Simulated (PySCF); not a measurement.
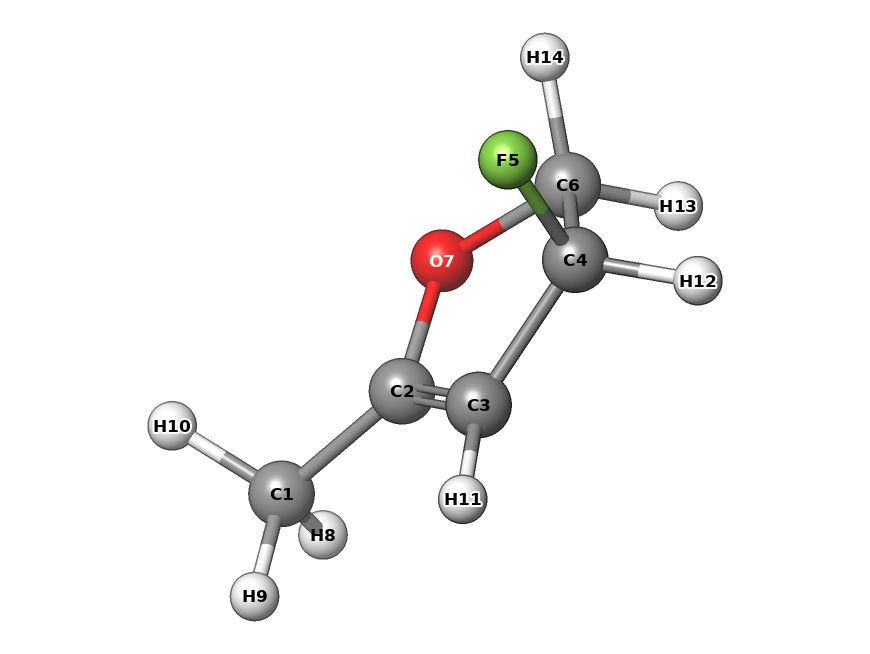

Computed geometry: PBE0-D3(BJ)/def2-SVP optimisation. No frequency run is at hand to confirm it as a minimum. Properties computed with B3LYP/pcJ-1 indirect spin-spin coupling, non-relativistic, gas phase (PySCF 2.14.0). Isotopes: 13C, 19F, 1H, 17O.

Give the spin–spin coupling constants of these pairs, with the number of bonds between them: C4/F5, C3/F5, F5/C6, C2/F5, F5/H13, F5/H14.

```
   pair  bonds apart  J (Hz)
 C4, F5            1  −244.3
 C3, F5            2    18.1
 F5, C6            2    24.9
 C2, F5            3     9.7
F5, H13            3    44.8
F5, H14            3    32.0
```

Density functionals are unreliable for couplings to fluorine, so those rows may be far off.

Cost: the B3LYP/pcJ-1 indirect spin-spin coupling run behind this (14 atoms in its input) took 49 s of wall time on one thread (processor not recorded).
